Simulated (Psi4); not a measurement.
# SF (Monosulfur monofluoride), step by step

Wanted: a geometry optimisation (UB3LYP-D3(BJ)/cc-pVTZ), then the harmonic vibrations of SF (Monosulfur monofluoride). Input form: an ASE script.

The results are computed with Psi4 1.11.

### 1 The structure to begin with

SF: 2 atoms, total charge 0, spin state doublet. SMILES: `F[S]`. The shape is that of a PBE0-D4/def2-TZVP (4 decimals) optimisation. The run starts from this shape.

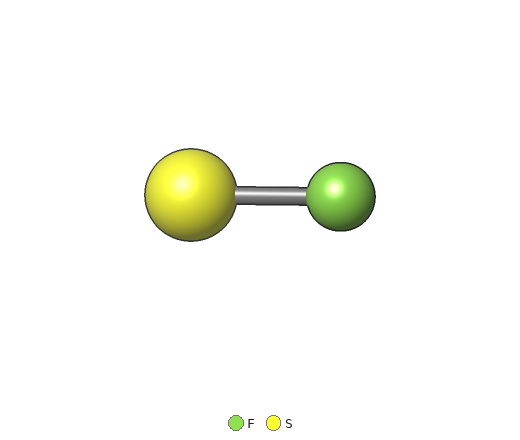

Viewed from a chosen angle; fluorine green, sulfur yellow.

### 2 A geometry optimisation at UB3LYP-D3(BJ)/cc-pVTZ (density fitting) (run 1)

File fs.sdf:

```

     RDKit          3D

  2  1  0  0  0  0  0  0  0  0999 V2000
    0.0000    0.0000    0.0161 F   0  0  0  0  0  0  0  0  0  0  0  0
    0.0000    0.0000    1.6104 S   0  0  0  0  0  1  0  0  0  0  0  0
  2  1  1  0
M  RAD  1   2   2
M  END
$$$$
```

File run_ase.py:

```python
import numpy as np
from ase.calculators.psi4 import Psi4
from ase.io import read
from ase.optimize import FIRE

atoms = read('fs.sdf')
calc = Psi4(atoms=atoms, method='b3lyp-d3(bj)', basis='cc-pVTZ', memory='1600MB', num_threads=1, charge=0, multiplicity=2, label='fs', reference='uks')
atoms.calc = calc

opt = FIRE(atoms)
done = opt.run(fmax=0.01, steps=40)
print('converged:', done)
for s, p in zip(atoms.symbols, atoms.positions):
    print(f'{s:2s} {p[0]:12.6f} {p[1]:12.6f} {p[2]:12.6f}')
```

Command:

```sh
$ python run_ase.py
```

fs.dat, cut to the lines that bear on the results:

```text
[...]
  Running in c1 symmetry.
[...]
  Nuclear repulsion =   47.136443523965170
[...]
  Multiplicity = 2
[...]
  Nalpha       = 13
  Nbeta        = 12
[...]
    Number of basis functions: 64
[...]
   @DF-UKS iter   1:  -498.00867018193247   -2.56242e-01   4.85670e-03 DIIS/ADIIS
[...]
   @DF-UKS iter  11:  -498.03556199907797   -8.64020e-12   7.98651e-09 DIIS
[...]
   @S^2 Observed:                7.537771943E-01
[...]
    Orbital Energies [Eh]
    ---------------------
    Alpha Occupied:
       1A    -88.982959     2A    -24.730059     3A     -8.026915
       4A     -5.995469     5A     -5.993663     6A     -5.977090
       7A     -1.243737     8A     -0.732866     9A     -0.506852
      10A     -0.500275    11A     -0.483646    12A     -0.311420
      13A     -0.269417
    Alpha Virtual:
      14A     -0.068956    15A      0.255790    16A      0.275604
      17A      0.283443    18A      0.293485    19A      0.318169
      20A      0.319099    21A      0.354791    22A      0.383279
      23A      0.490893    24A      0.760970    25A      0.790723
[...]
  @DF-UKS Final Energy:  -498.03556199907797
   => Energetics <=
    Nuclear Repulsion Energy =             47.1364435239651698
    One-Electron Energy =                -782.5397749300182113
    Two-Electron Energy =                 266.4719816231799996
    DFT Exchange-Correlation Energy =     -29.1034121809639821
    Empirical Dispersion Energy =          -0.0008000352410304
    VV10 Nonlocal Energy =                  0.0000000000000000
    Total Energy =                       -498.0355619990779701
  UHF NO Occupations:
  HONO-2 :   11  A 1.9997762
  HONO-1 :   12  A 1.9985289
[...]
 Multipole Moments:
 ------------------------------------------------------------------------------------
     Multipole            Electronic (a.u.)      Nuclear  (a.u.)        Total (a.u.)
 ------------------------------------------------------------------------------------
 L = 1.  Multiply by 2.5417464519 to convert [e a0] to [Debye]
 Dipole X            :         -0.0000000            0.0000000            0.0000000
 Dipole Y            :          0.0000000           -0.0000000            0.0000000
 Dipole Z            :         -0.6185169            0.9725085            0.3539916
 Magnitude           :                                                    0.3539916
[...]
  -Total Gradient:
     Atom            X                  Y                   Z
    ------   -----------------  -----------------  -----------------
       1       -0.000000000000    -0.000000000000     0.000120675416
       2       -0.000000000000    -0.000000000000    -0.000121422674
[...]
```

Standard output:

```text
Step     Time          Energy          fmax
FIRE:    0 hh:mm:ss   -13552.229960        0.720677
FIRE:    1 hh:mm:ss   -13552.236919        0.249394
FIRE:    2 hh:mm:ss   -13552.236069        0.328950
FIRE:    3 hh:mm:ss   -13552.236570        0.282290
FIRE:    4 hh:mm:ss   -13552.237295        0.194454
FIRE:    5 hh:mm:ss   -13552.237837        0.076378
FIRE:    6 hh:mm:ss   -13552.237879        0.055944
FIRE:    7 hh:mm:ss   -13552.237882        0.053821
FIRE:    8 hh:mm:ss   -13552.237890        0.049660
FIRE:    9 hh:mm:ss   -13552.237899        0.043620
FIRE:   10 hh:mm:ss   -13552.237909        0.035939
FIRE:   11 hh:mm:ss   -13552.237919        0.026911
FIRE:   12 hh:mm:ss   -13552.237927        0.016889
FIRE:   13 hh:mm:ss   -13552.237931        0.006244
converged: True
F     -0.000000     0.000000     0.004941
S      0.000000     0.000000     1.621556
```

Wall time 39 s (1 thread of Intel Xeon 6975P-C (Granite Rapids), shared host); peak memory 0.52 GiB.

Step by step:

```tsv
step	energy from the first frame kept (eV)	largest force (eV/Å)
0	0.0000	0.7207
1	-0.0070	0.2494
2	-0.0061	0.3290
3	-0.0066	0.2823
4	-0.0073	0.1945
5	-0.0079	0.0764
6	-0.0079	0.0559
7	-0.0079	0.0538
8	-0.0079	0.0497
9	-0.0079	0.0436
10	-0.0080	0.0359
11	-0.0080	0.0269
12	-0.0080	0.0169
13	-0.0080	0.0062
```

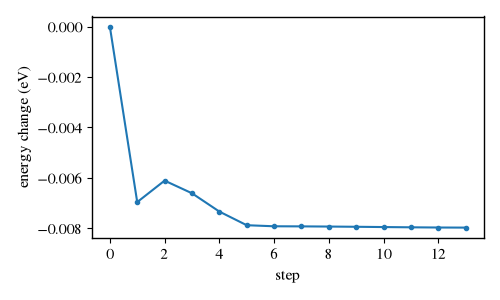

Energy along the run.

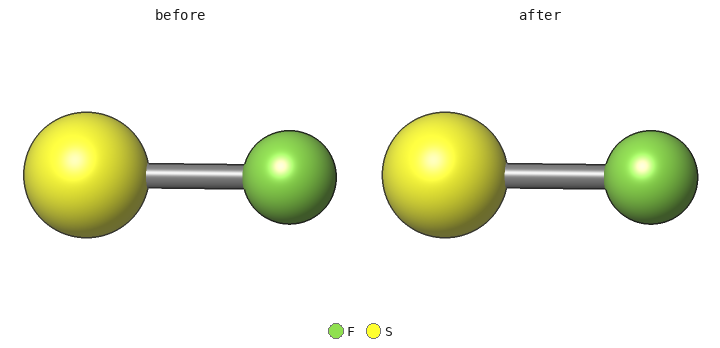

Before and after, at one scale.

After the run. Bond lengths: F1–S2 1.617 Å.

### 3 The harmonic vibrations at UB3LYP-D3(BJ)/cc-pVTZ (density fitting) (run 2)

File run_ase.py:

```python
import numpy as np
from ase.calculators.psi4 import Psi4
from ase import Atoms
from ase.vibrations import Vibrations

a = Atoms(['F', 'S'], positions=[
    [0.000000, 0.000000, 0.002102],
    [0.000000, 0.000000, 1.618718],
])
calc = Psi4(atoms=a, method='b3lyp-d3bj', basis='cc-pVTZ', memory='1600MB', num_threads=1, charge=0, multiplicity=2, label='calc', reference='uks')
a.calc = calc

vib = Vibrations(a, delta=0.02)
vib.run()
vib.summary()
```

Command:

```sh
$ python run_ase.py
```

calc.dat, cut to the lines that bear on the results:

```text
[...]
  Running in c1 symmetry.
[...]
  Nuclear repulsion =   46.560413888462548
[...]
  Multiplicity = 2
[...]
  Nalpha       = 13
  Nbeta        = 12
[...]
    Number of basis functions: 64
[...]
   @DF-UKS iter   1:  -498.00789367995247   -2.78948e-01   4.90233e-03 DIIS/ADIIS
[...]
   @DF-UKS iter  11:  -498.03535395363241   -1.07434e-11   9.51734e-09 DIIS
[...]
   @S^2 Observed:                7.537664198E-01
[...]
  @DF-UKS Final Energy:  -498.03535395363241
   => Energetics <=
    Nuclear Repulsion Energy =             46.5604138884625485
    One-Electron Energy =                -781.4146253529823980
    Two-Electron Energy =                 265.9163863992239953
    DFT Exchange-Correlation Energy =     -29.0967291963848815
    Empirical Dispersion Energy =          -0.0007996919516628
    VV10 Nonlocal Energy =                  0.0000000000000000
    Total Energy =                       -498.0353539536324092
  UHF NO Occupations:
  HONO-2 :   11  A 1.9997781
  HONO-1 :   12  A 1.9985370
[...]
 Multipole Moments:
 ------------------------------------------------------------------------------------
     Multipole            Electronic (a.u.)      Nuclear  (a.u.)        Total (a.u.)
 ------------------------------------------------------------------------------------
 L = 1.  Multiply by 2.5417464519 to convert [e a0] to [Debye]
 Dipole X            :          0.0000000            0.0000000            0.0000000
 Dipole Y            :          0.0000000            0.0000000            0.0000000
 Dipole Z            :         -0.5944067            0.9845400            0.3901333
 Magnitude           :                                                    0.3901333
[...]
  -Total Gradient:
     Atom            X                  Y                   Z
    ------   -----------------  -----------------  -----------------
       1       -0.000000000000    -0.000000000000    -0.010961392633
       2        0.000000000000    -0.000000000000     0.010958395228
[...]
```

Standard output:

```text
---------------------
  #    meV     cm^-1
---------------------
  0    0.7i      5.9i
  1    0.7i      5.9i
  2    0.0i      0.3i
  3    0.0       0.0
  4    0.0       0.0
  5  102.8     829.0
---------------------
Zero-point energy: 0.051 eV
```

Run time: 36 s. Hardware: 1 thread of Intel Xeon 6975P-C (Granite Rapids), shared host; peak memory 0.53 GiB.

### 4 Results

| quantity | value |
| --- | --- |
| run 1, UB3LYP-D3(BJ)/cc-pVTZ: total energy at the end | -498.03556 Eh |
| run 1, UB3LYP-D3(BJ)/cc-pVTZ: dipole moment | 0.90 D |
| run 1, UB3LYP-D3(BJ)/cc-pVTZ: HOMO energy (highest over α and β) | -7.02 eV |
| run 1, UB3LYP-D3(BJ)/cc-pVTZ: LUMO energy (lowest over α and β) | -4.77 eV |
| run 1, UB3LYP-D3(BJ)/cc-pVTZ: bond length | 1.617 Å |
| run 1, UB3LYP-D3(BJ)/cc-pVTZ: dispersion energy | -2.10 kJ/mol |
| run 1, UB3LYP-D3(BJ)/cc-pVTZ: ⟨S²⟩ | 0.754 |

What this shows: The optimisation (run 1, UB3LYP-D3(BJ)/cc-pVTZ) took 13 steps and changed the energy by -0.008 eV.
